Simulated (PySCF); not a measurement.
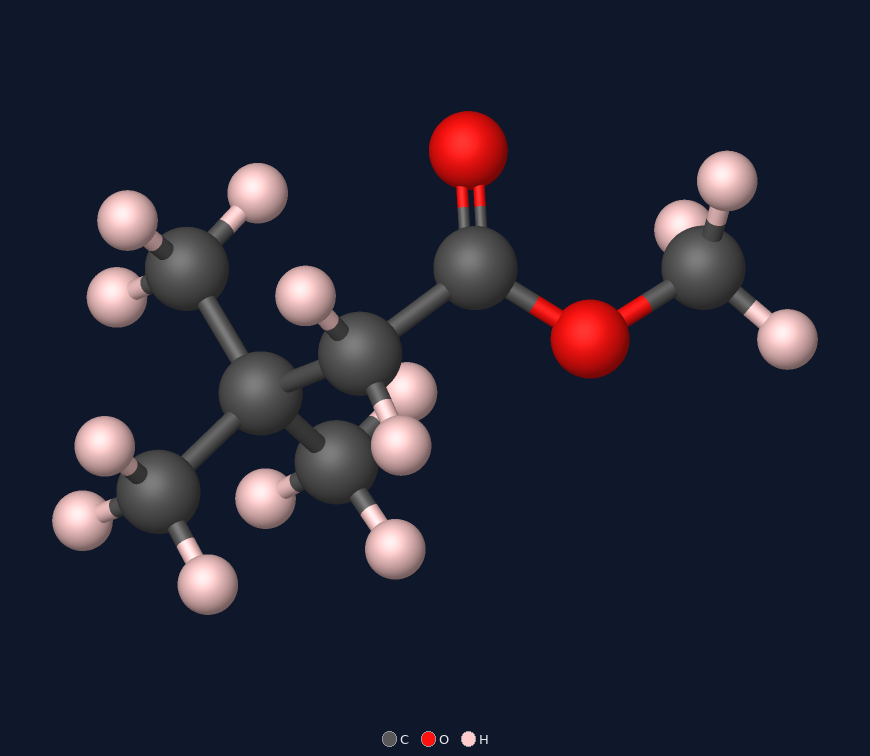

(Drawn from a calculation with PySCF.)

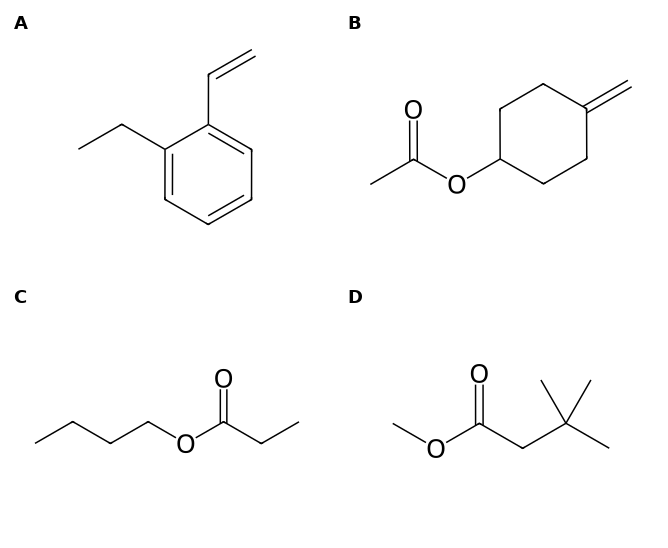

Which structural formula matches the 3D model?

Answer. D, `COC(=O)CC(C)(C)C`.

Cost: 4 timed runs behind this (inputs of 22 to 25 atoms) took 3.1 to 12 min of wall time each, on one thread (processor not recorded).
